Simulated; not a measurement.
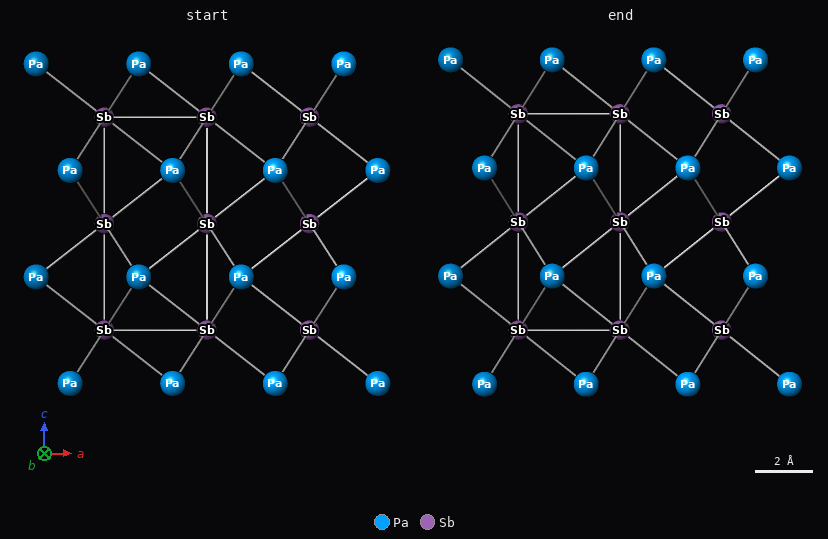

The structure of a crystal of PaSb (built on the antiNiAs type) (coarse preliminary run) before (left) and after (right) a relaxation, at one scale.

Style: ball-and-stick. Shown: the cell of the calculation, repeated 2 × 1 × 1 with one cell outlined, along the b axis.

Case: volume 29.069 Å^3/atom.

Computed with an electronic-structure code, DFT PBE, scalar-relativistic, plane waves, PAW. Settings: plane-wave cutoff 420 eV; k-point mesh 4 × 4 × 4; occupations gaussian; smearing width 0.05 eV; collinear spin; cell relaxed at fixed volume; force threshold 0.04 eV/Å; at most 40 steps.

**What changed between the two?**

Over 1 accepted move (2 points after the start) the energy falls by 1.9 meV per atom. Largest force component: 0.0084 eV/Å at the start, 0.0092 eV/Å at the end. The pressure goes from 0.09 to −0.13 GPa. The SCF was repeated once at an unchanged geometry on a basis and grid sized afresh for the cell, which shifted the energy by less than 0.05 meV per atom at most. The largest moves relative to the cell, 0.006 Å, are those of Pa atoms. Sb stays in place. The drawn cell changes at constant volume: a 4.211 → 4.176 Å (−0.8 %), b 4.204 → 4.178 Å (−0.6 %), c 7.580 → 7.695 Å (+1.5 %). Near-neighbour distances that change, for instance: Pa–Sb 3.081 → 3.086 Å. The space group (tolerance 0.01 Å) goes from Cmcm (No. 63) to P6_3/mmc (No. 194). The program noted that the starting moments weren't kept. Cost: 29 s on 2 threads of Arm Neoverse V1, with other jobs on the host, peak memory 0.54 GiB.

Limits of the set-up: the k-point mesh is coarse for a cell with partly filled bands.
